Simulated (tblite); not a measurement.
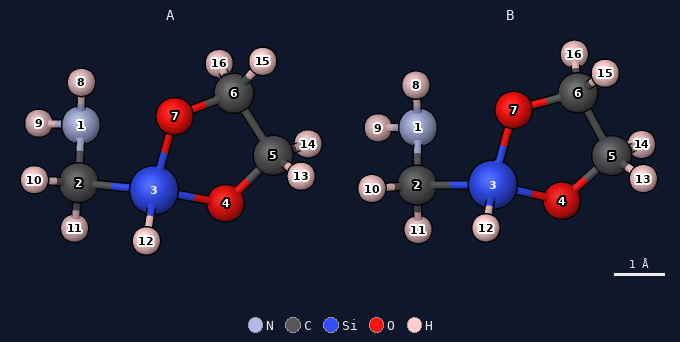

Two geometries of C$_{3}$H$_{9}$NO$_{2}$Si, drawn at one scale. One is the start of a relaxation, the other its converged end. Style: ball-and-stick. Shown at a tilt.

Theory: GFN2-xTB geometry optimisation, gas phase in tblite 0.8.0. 

Which one is relaxed?

Structure B is the relaxed one. The energy falls by 4.47 kcal/mol in 76 geometry steps. The largest move after the best rigid fit is that of H16, 0.41 Å. Largest moves by element: H 0.41 Å, O 0.22 Å, Si 0.11 Å, C 0.11 Å, N 0.08 Å. Some distances before and after: Si3–O7 1.701 → 1.643 Å, C6–O7 1.441 → 1.400 Å, Si3–O4 1.677 → 1.638 Å, O4–C5 1.430 → 1.397 Å. Bond angles that change, for instance: Si3–O7–C6 106.7° → 111.7°, N1–C2–H10 109.1° → 113.5°, N1–C2–Si3 113.3° → 110.3°. Among other motions, torsion angles change about C6–O7 by about 20°. Cost: 0.28 s on 1 thread of AMD EPYC 9B45, on a shared host.
